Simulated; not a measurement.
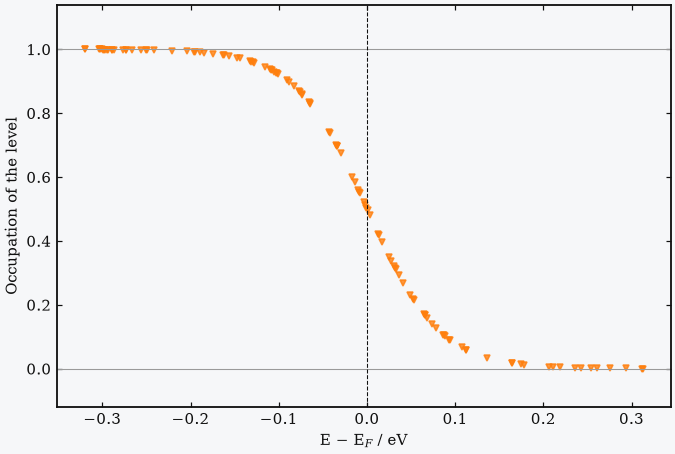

Occupations of the one-electron levels of the k mesh against their energy, from a run on SmSi₂Rh₂C, space group I4/mmm, 6 atoms in the cell, with the program.

> Name the smearing function and its width.

Fermi-Dirac smearing with a width of 0.041 eV. The occupations stay between 0 and 1 and have long exponential tails; the slope at the Fermi level is 1/(4 × width).

The run behind this (6 atoms in its input) took 2.5 min on one thread of Arm Neoverse V1. The host was shared, so the time is rough. The program was a development build.
